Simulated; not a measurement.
Molecular dynamics, with input and output: Os₁₂H (part 1 of 3)

- system: Os₁₂H (defect cell, 13 atoms in the cell)
- method: DFT PBE, scalar-relativistic, plane waves, PAW, no spin polarisation

It belongs to a series of runs on one base structure; here: dynamics from the start.

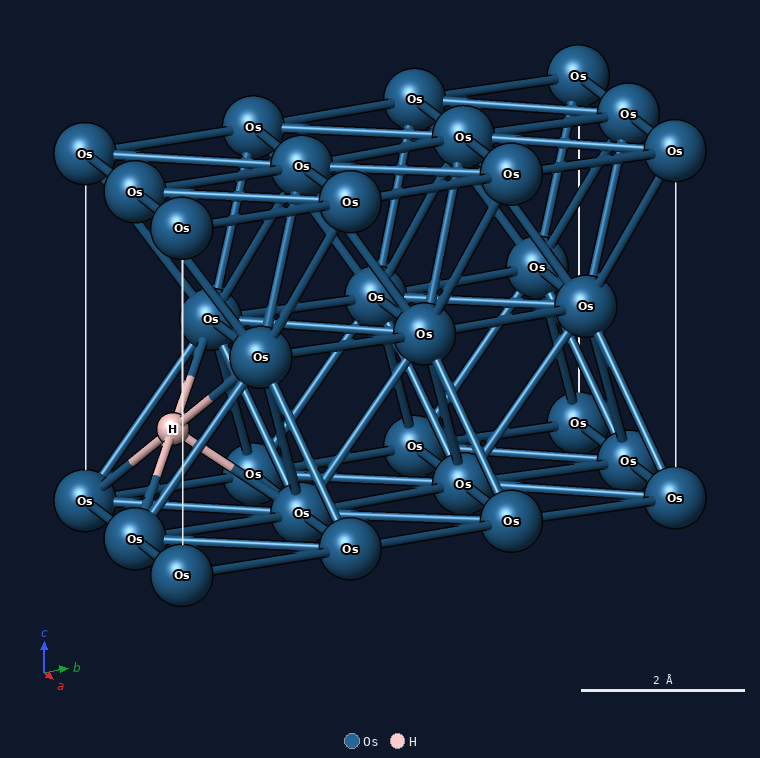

Fig. 1: The input geometry (ball-and-stick view of the cell of the calculation, seen slightly off an axis). An atom can appear more than once, as a periodic image.

## Key numbers

```tsv
quantity	value
outcome	finished
mean temperature over the second half	1372 K
trajectory	300 steps, 150 fs
ensemble	nve
temperature in the input	2400.0 K
time step	0.5 fs
electrons treated	193
potential energy (free energy of the electrons) (last step)	−136626.6081 eV
Fermi energy (last step)	26.107 eV
largest force (length of the vector) (last step)	3.093 eV/Å
hardware	2 threads of Arm Neoverse V1, 24 GiB of memory available, shared host
wall time	20 min (CPU time 39 min)
peak memory	0.72 GiB
```

Spin–orbit coupling is left out, which matters for Os. The k-point mesh is coarse for a cell of this size, so the results may not be converged. So short a trajectory is not equilibrated.

## The input
```yaml
crystal:
  lattice:
    - [5.48, 0.0, 0.0]
    - [-4.11, 7.118729, 0.0]
    - [0.0, 0.0, 4.32646]
  atoms:
    - { symbol: Os, position: [-0.00650704, -0.00028519, -0.00339112] }
    - { symbol: Os, position: [0.15961818, 0.22217342, 0.50527807] }
    - { symbol: Os, position: [0.00390775, 0.33908801, -0.00035891] }
    - { symbol: Os, position: [0.16707808, 0.55513675, 0.49741724] }
    - { symbol: Os, position: [0.00029706, 0.66658062, 0.00485854] }
    - { symbol: Os, position: [0.16203111, 0.8836359, 0.5085051] }
    - { symbol: Os, position: [0.50670081, 0.00063816, -0.00308495] }
    - { symbol: Os, position: [0.6730178, 0.22308625, 0.5058085] }
    - { symbol: Os, position: [0.50394333, 0.3390439, -0.00632413] }
    - { symbol: Os, position: [0.6659204, 0.55606245, 0.49719027] }
    - { symbol: Os, position: [0.49929116, 0.66783978, 0.00515368] }
    - { symbol: Os, position: [0.66262126, 0.88390062, 0.50292235] }
    - { symbol: H, position: [0.33325009, 0.11135014, 0.25125346] }
basis:
  ecutwfc: 420.0
kpoints:
  mp_grid: { grid: [2, 2, 3] }
hamiltonian:
  xc: pbe
scf:
  occupations: { method: fermi_dirac, width: 0.05 }
  lower_state_search: "off"
md:
  timestep: 0.5
  n_steps: 300
  ensemble: nve
  temperature: 2400.0
  initial_velocities: maxwell_boltzmann
  seed: 143630
```

Launch command:
```bash
dft run input.yaml --threads 2 --pin off --max-ram 5120MiB --backend cpu --events-out ev --progress --plain --runs-dir out
```

## What the program printed
```
Warning: md: disabling space-group detection — thermal motion breaks the input geometry's symmetry, so no spatial operation reduces the k-mesh or symmetrises the density; time reversal is kept, so that k and −k are solved as one point where they differ and the mesh holds both, and exact exchange and, on two spinor components, a DFT+U term hold to it where the run has them: on two components no moment then forms, and a state that bears one, which a typed moment (crystal.atoms[].spin; refused beside efield: under a hybrid functional) reaches, can lie lower, under hf by electronvolts; crystal.symmetry.detect: false (a key that needs symmetry detection or time reversal refuses this as the deck is read) with time_reversal: false beside it drops time reversal too
Engine: dft, aarch64-unknown-linux-gnu
Pseudopotentials: kind: paw
Pseudopotential: Os, paw, valence charge 16, recommended cutoff 420 eV (normal), Os.paw
Pseudopotential: H, paw, valence charge 1, recommended cutoff 420 eV (normal), H.paw
Functional definition: PBE
  parameter kappa = 0.804
  parameter beta = 0.06672455060314922
  exchange = pbe_x(kappa = kappa, mu = beta*pi^2/3)
  correlation = pbe_c(beta = beta)
Crystal: 13 atoms, lattice volume = 168.778 Å³
Basis set: ecut = 420 eV, 3299 PW (Γ), exchange–correlation on 80×120×60 points (8 copies of the dense FFT grid, shifted against one another)
Bands: 116, of which v1, the nominal top of the filled ones, is band 97 counted from 1 (96 counted from 0)
Symmetry: 1 space group operations
k-points: 8 of 12 (time reversal used)
Non-local potential: Os, projectors of the file, l = 0: 3, l = 1: 2, l = 2: 2, l = 3: 1
Non-local potential: H, projectors of the file, l = 0: 2, l = 1: 1
PAW form: soft (Blöchl's): semilocal exchange-correlation on the pseudo side does not see the compensation charge
PAW one-centre angular grid: Os, 590 points (default); XC on 64 Gauss nodes
PAW one-centre angular grid: H, 110 points (default); XC on 64 Gauss nodes
Initial density: superposition of atomic densities (neutral atoms: chi_scale 0, normalization atom), corrected by the library's trained network
Initial wavefunctions: pseudopotential atomic-orbital guess
Functional: x = pbe(κ = 0.804, μ = 0.2195149727645171), c = pbe(β = 0.06672455060314922)
SCF iter   1: F=—  HF=-136628.882321 eV  |F-HF|=—  |Δ(HF+E_count)|=         —  Δρ=1.36e-2  dr2=1.40e-1  ethr=1.77e-3  ⟨swp⟩=5.0  Hψ=2860  notcnv=0  defer=8
preconditioner: auto → Kerker (q_TF=auto, 2.790 Å⁻¹)  [metal: Δε(μ)=0.027 eV  Ē_g=6.235 eV  σ=0.050 eV  W_gap=0.13  n_scr=64 (ndim 8)  ℏωp=28.2 eV  f_vac=0.000  D(μ)=9.61/eV (n_scr^D=100)]
SCF iter   2: F=—  HF=-136628.888655 eV  |F-HF|=—  |Δ(HF+E_count)|=   6.33e-3  Δρ=7.69e-3  dr2=4.64e-2  ethr=7.25e-5  ⟨swp⟩=1.1  Hψ=1073  notcnv=0  defer=32
SCF iter   3: F=—  HF=-136628.891770 eV  |F-HF|=—  |Δ(HF+E_count)|=   3.12e-3  Δρ=6.63e-4  dr2=5.87e-4  ethr=2.40e-5  ⟨swp⟩=2.5  Hψ=1270  notcnv=0  defer=32
SCF iter   4: F=—  HF=-136628.891746 eV  |F-HF|=—  |Δ(HF+E_count)|=   2.41e-5  Δρ=1.02e-4  dr2=2.24e-5  ethr=3.04e-7  ⟨swp⟩=2.1  Hψ=1288  notcnv=0  defer=32
SCF iter   5: F=—  HF=-136628.891614 eV  |F-HF|=—  |Δ(HF+E_count)|=   1.32e-4  Δρ=2.60e-5  dr2=2.65e-6  ethr=1.16e-8  ⟨swp⟩=2.1  Hψ=1258  notcnv=0  defer=32
SCF iter   6: F=—  HF=-136628.891802 eV  |F-HF|=—  |Δ(HF+E_count)|=   1.88e-4  Δρ=5.08e-6  dr2=1.27e-7  ethr=1.37e-9  ⟨swp⟩=2.1  Hψ=1104  notcnv=0  defer=32
SCF iter   7: F=-136628.891802 eV  HF=-136628.891802 eV  |F-HF|=4.02e-9  |Δ(HF+E_count)|=   1.31e-8  Δρ=1.26e-6  dr2=5.58e-9  ethr=6.74e-12  ⟨swp⟩=4.0  Hψ=2871  notcnv=0
SCF 1 converged in 7 iterations: F = -136628.891802 eV  dr2 = 5.58e-9
  greatest PAW one-centre occupation: 1.000 electrons in one spin orbital (limit 2), on the Os atom at site 11 (counted from 0), in its partial waves of l = 0
md step     0: t =     0.00 fs  T =  2400.0 K  F+E_penalty+E_count = -136628.89180160 eV  E_kin = 3.722688 eV  conserved = -136625.16911363 eV  (7 SCF iters)
Initial density: handed on by an earlier stage of this run
Initial wavefunctions: those handed on with the density
iter 1 solved again at ethr=1.45e-6 eV; its pass at ethr=3.10e-3 eV (dr2=2.80e-3 eV) is discarded
SCF iter   1: F=—  HF=-136628.888457 eV  |F-HF|=—  |Δ(HF+E_count)|=         —  Δρ=1.44e-3  dr2=2.95e-3  ethr=1.45e-6  ⟨swp⟩=2.6  Hψ=3615  notcnv=0
preconditioner: auto → Kerker (q_TF=auto, 2.790 Å⁻¹)  [metal: Δε(μ)=0.032 eV  Ē_g=6.230 eV  σ=0.050 eV  W_gap=0.16  n_scr=64 (ndim 8)  ℏωp=28.2 eV  f_vac=0.000  D(μ)=9.81/eV (n_scr^D=100)]
SCF iter   2: F=—  HF=-136628.888068 eV  |F-HF|=—  |Δ(HF+E_count)|=   3.89e-4  Δρ=8.87e-4  dr2=1.16e-3  ethr=1.45e-6  ⟨swp⟩=1.9  Hψ=935  notcnv=0
SCF iter   3: F=—  HF=-136628.887793 eV  |F-HF|=—  |Δ(HF+E_count)|=   2.75e-4  Δρ=7.24e-5  dr2=6.72e-6  ethr=5.99e-7  ⟨swp⟩=2.0  Hψ=1306  notcnv=0
SCF iter   4: F=—  HF=-136628.887885 eV  |F-HF|=—  |Δ(HF+E_count)|=   9.14e-5  Δρ=1.42e-5  dr2=2.81e-7  ethr=3.48e-9  ⟨swp⟩=2.0  Hψ=1319  notcnv=0
SCF iter   5: F=—  HF=-136628.887885 eV  |F-HF|=—  |Δ(HF+E_count)|=   3.46e-9  Δρ=2.31e-6  dr2=2.34e-8  ethr=1.46e-10  ⟨swp⟩=2.8  Hψ=1292  notcnv=0
SCF iter   6: F=-136628.887885 eV  HF=-136628.887885 eV  |F-HF|=5.53e-10  |Δ(HF+E_count)|=   2.76e-9  Δρ=4.71e-7  dr2=7.32e-10  ethr=6.74e-12  ⟨swp⟩=3.1  Hψ=2414  notcnv=0
SCF 2 converged in 6 iterations: F = -136628.887885 eV  dr2 = 7.32e-10
md step     1: t =     0.50 fs  T =  2397.5 K  F+E_penalty+E_count = -136628.88788488 eV  E_kin = 3.718766 eV  conserved = -136625.16911908 eV  (6 SCF iters)
[... from here on the SCF iterations and repeated set-up lines of each step are left out, up to the last step ...]
SCF 3 converged in 6 iterations: F = -136628.876604 eV  dr2 = 8.46e-10
md step     2: t =     1.00 fs  T =  2390.2 K  F+E_penalty+E_count = -136628.87660417 eV  E_kin = 3.707463 eV  conserved = -136625.16914074 eV  (6 SCF iters)
md step     3: t =     1.50 fs  T =  2378.0 K  F+E_penalty+E_count = -136628.85775784 eV  E_kin = 3.688585 eV  conserved = -136625.16917263 eV  (6 SCF iters)
md step     4: t =     2.00 fs  T =  2360.8 K  F+E_penalty+E_count = -136628.83106732 eV  E_kin = 3.661862 eV  conserved = -136625.16920563 eV  (6 SCF iters)
md step     5: t =     2.50 fs  T =  2338.4 K  F+E_penalty+E_count = -136628.79629772 eV  E_kin = 3.627069 eV  conserved = -136625.16922854 eV  (4 SCF iters)
md step     6: t =     3.00 fs  T =  2310.7 K  F+E_penalty+E_count = -136628.75340543 eV  E_kin = 3.584176 eV  conserved = -136625.16922970 eV  (3 SCF iters)
md step     7: t =     3.50 fs  T =  2278.0 K  F+E_penalty+E_count = -136628.70268868 eV  E_kin = 3.533489 eV  conserved = -136625.16919963 eV  (4 SCF iters)
md step     8: t =     4.00 fs  T =  2240.8 K  F+E_penalty+E_count = -136628.64491206 eV  E_kin = 3.475779 eV  conserved = -136625.16913302 eV  (3 SCF iters)
md step     9: t =     4.50 fs  T =  2199.9 K  F+E_penalty+E_count = -136628.58137572 eV  E_kin = 3.412346 eV  conserved = -136625.16902943 eV  (3 SCF iters)
md step    10: t =     5.00 fs  T =  2156.5 K  F+E_penalty+E_count = -136628.51390848 eV  E_kin = 3.345014 eV  conserved = -136625.16889439 eV  (6 SCF iters)
md step    11: t =     5.50 fs  T =  2112.0 K  F+E_penalty+E_count = -136628.44477840 eV  E_kin = 3.276040 eV  conserved = -136625.16873877 eV  (3 SCF iters)
md step    12: t =     6.00 fs  T =  2068.2 K  F+E_penalty+E_count = -136628.37653079 eV  E_kin = 3.207954 eV  conserved = -136625.16857660 eV  (3 SCF iters)
md step    13: t =     6.50 fs  T =  2026.5 K  F+E_penalty+E_count = -136628.31177792 eV  E_kin = 3.143355 eV  conserved = -136625.16842297 eV  (3 SCF iters)
md step    14: t =     7.00 fs  T =  1988.7 K  F+E_penalty+E_count = -136628.25297321 eV  E_kin = 3.084681 eV  conserved = -136625.16829207 eV  (3 SCF iters)
md step    15: t =     7.50 fs  T =  1956.0 K  F+E_penalty+E_count = -136628.20220265 eV  E_kin = 3.034008 eV  conserved = -136625.16819466 eV  (4 SCF iters)
md step    16: t =     8.00 fs  T =  1929.5 K  F+E_penalty+E_count = -136628.16102021 eV  E_kin = 2.992883 eV  conserved = -136625.16813722 eV  (3 SCF iters)
md step    17: t =     8.50 fs  T =  1909.7 K  F+E_penalty+E_count = -136628.13034242 eV  E_kin = 2.962220 eV  conserved = -136625.16812269 eV  (3 SCF iters)
md step    18: t =     9.00 fs  T =  1896.9 K  F+E_penalty+E_count = -136628.11040376 eV  E_kin = 2.942253 eV  conserved = -136625.16815060 eV  (3 SCF iters)
md step    19: t =     9.50 fs  T =  1890.6 K  F+E_penalty+E_count = -136628.10076312 eV  E_kin = 2.932545 eV  conserved = -136625.16821804 eV  (3 SCF iters)
md step    20: t =    10.00 fs  T =  1890.3 K  F+E_penalty+E_count = -136628.10034858 eV  E_kin = 2.932028 eV  conserved = -136625.16832050 eV  (6 SCF iters)
md step    21: t =    10.50 fs  T =  1894.8 K  F+E_penalty+E_count = -136628.10753012 eV  E_kin = 2.939078 eV  conserved = -136625.16845165 eV  (3 SCF iters)
md step    22: t =    11.00 fs  T =  1902.9 K  F+E_penalty+E_count = -136628.12021889 eV  E_kin = 2.951616 eV  conserved = -136625.16860305 eV  (3 SCF iters)
md step    23: t =    11.50 fs  T =  1913.0 K  F+E_penalty+E_count = -136628.13599831 eV  E_kin = 2.967234 eV  conserved = -136625.16876396 eV  (3 SCF iters)
md step    24: t =    12.00 fs  T =  1923.4 K  F+E_penalty+E_count = -136628.15229129 eV  E_kin = 2.983370 eV  conserved = -136625.16892125 eV  (3 SCF iters)
md step    25: t =    12.50 fs  T =  1932.5 K  F+E_penalty+E_count = -136628.16655804 eV  E_kin = 2.997498 eV  conserved = -136625.16906046 eV  (3 SCF iters)
md step    26: t =    13.00 fs  T =  1938.8 K  F+E_penalty+E_count = -136628.17650505 eV  E_kin = 3.007336 eV  conserved = -136625.16916897 eV  (3 SCF iters)
md step    27: t =    13.50 fs  T =  1941.2 K  F+E_penalty+E_count = -136628.18027483 eV  E_kin = 3.011037 eV  conserved = -136625.16923763 eV  (3 SCF iters)
md step    28: t =    14.00 fs  T =  1938.8 K  F+E_penalty+E_count = -136628.17658502 eV  E_kin = 3.007323 eV  conserved = -136625.16926220 eV  (3 SCF iters)
md step    29: t =    14.50 fs  T =  1931.2 K  F+E_penalty+E_count = -136628.16479268 eV  E_kin = 2.995548 eV  conserved = -136625.16924494 eV  (3 SCF iters)
md step    30: t =    15.00 fs  T =  1918.4 K  F+E_penalty+E_count = -136628.14487569 eV  E_kin = 2.975683 eV  conserved = -136625.16919296 eV  (6 SCF iters)
md step    31: t =    15.50 fs  T =  1900.7 K  F+E_penalty+E_count = -136628.11733816 eV  E_kin = 2.948221 eV  conserved = -136625.16911711 eV  (3 SCF iters)
md step    32: t =    16.00 fs  T =  1878.7 K  F+E_penalty+E_count = -136628.08305860 eV  E_kin = 2.914028 eV  conserved = -136625.16903083 eV  (3 SCF iters)
md step    33: t =    16.50 fs  T =  1853.0 K  F+E_penalty+E_count = -136628.04310556 eV  E_kin = 2.874158 eV  conserved = -136625.16894790 eV  (4 SCF iters)
md step    34: t =    17.00 fs  T =  1824.3 K  F+E_penalty+E_count = -136627.99854709 eV  E_kin = 2.829666 eV  conserved = -136625.16888081 eV  (3 SCF iters)
md step    35: t =    17.50 fs  T =  1793.2 K  F+E_penalty+E_count = -136627.95027909 eV  E_kin = 2.781441 eV  conserved = -136625.16883858 eV  (3 SCF iters)
md step    36: t =    18.00 fs  T =  1760.1 K  F+E_penalty+E_count = -136627.89889457 eV  E_kin = 2.730069 eV  conserved = -136625.16882570 eV  (3 SCF iters)
md step    37: t =    18.50 fs  T =  1725.1 K  F+E_penalty+E_count = -136627.84461210 eV  E_kin = 2.675769 eV  conserved = -136625.16884269 eV  (3 SCF iters)
md step    38: t =    19.00 fs  T =  1688.1 K  F+E_penalty+E_count = -136627.78727533 eV  E_kin = 2.618391 eV  conserved = -136625.16888421 eV  (3 SCF iters)
md step    39: t =    19.50 fs  T =  1648.8 K  F+E_penalty+E_count = -136627.72642553 eV  E_kin = 2.557486 eV  conserved = -136625.16893956 eV  (3 SCF iters)
md step    40: t =    20.00 fs  T =  1606.9 K  F+E_penalty+E_count = -136627.66143768 eV  E_kin = 2.492442 eV  conserved = -136625.16899609 eV  (6 SCF iters)
md step    41: t =    20.50 fs  T =  1561.9 K  F+E_penalty+E_count = -136627.59169857 eV  E_kin = 2.422659 eV  conserved = -136625.16903998 eV  (3 SCF iters)
md step    42: t =    21.00 fs  T =  1513.6 K  F+E_penalty+E_count = -136627.51679637 eV  E_kin = 2.347738 eV  conserved = -136625.16905876 eV  (3 SCF iters)
md step    43: t =    21.50 fs  T =  1461.9 K  F+E_penalty+E_count = -136627.43668868 eV  E_kin = 2.267645 eV  conserved = -136625.16904377 eV  (3 SCF iters)
md step    44: t =    22.00 fs  T =  1407.3 K  F+E_penalty+E_count = -136627.35181954 eV  E_kin = 2.182828 eV  conserved = -136625.16899160 eV  (3 SCF iters)
md step    45: t =    22.50 fs  T =  1350.2 K  F+E_penalty+E_count = -136627.26316689 eV  E_kin = 2.094263 eV  conserved = -136625.16890398 eV  (4 SCF iters)
md step    46: t =    23.00 fs  T =  1291.6 K  F+E_penalty+E_count = -136627.17221490 eV  E_kin = 2.003428 eV  conserved = -136625.16878725 eV  (3 SCF iters)
md step    47: t =    23.50 fs  T =  1232.8 K  F+E_penalty+E_count = -136627.08085923 eV  E_kin = 1.912208 eV  conserved = -136625.16865153 eV  (3 SCF iters)
md step    48: t =    24.00 fs  T =  1175.1 K  F+E_penalty+E_count = -136626.99126138 eV  E_kin = 1.822753 eV  conserved = -136625.16850874 eV  (3 SCF iters)
md step    49: t =    24.50 fs  T =  1120.0 K  F+E_penalty+E_count = -136626.90567219 eV  E_kin = 1.737301 eV  conserved = -136625.16837129 eV  (3 SCF iters)
md step    50: t =    25.00 fs  T =  1068.9 K  F+E_penalty+E_count = -136626.82624330 eV  E_kin = 1.657992 eV  conserved = -136625.16825130 eV  (6 SCF iters)
md step    51: t =    25.50 fs  T =  1022.9 K  F+E_penalty+E_count = -136626.75484423 eV  E_kin = 1.586685 eV  conserved = -136625.16815948 eV  (3 SCF iters)
md step    52: t =    26.00 fs  T =   983.0 K  F+E_penalty+E_count = -136626.69290112 eV  E_kin = 1.524797 eV  conserved = -136625.16810400 eV  (3 SCF iters)
md step    53: t =    26.50 fs  T =   949.8 K  F+E_penalty+E_count = -136626.64127300 eV  E_kin = 1.473183 eV  conserved = -136625.16808976 eV  (3 SCF iters)
md step    54: t =    27.00 fs  T =   923.2 K  F+E_penalty+E_count = -136626.60017895 eV  E_kin = 1.432061 eV  conserved = -136625.16811787 eV  (3 SCF iters)
```
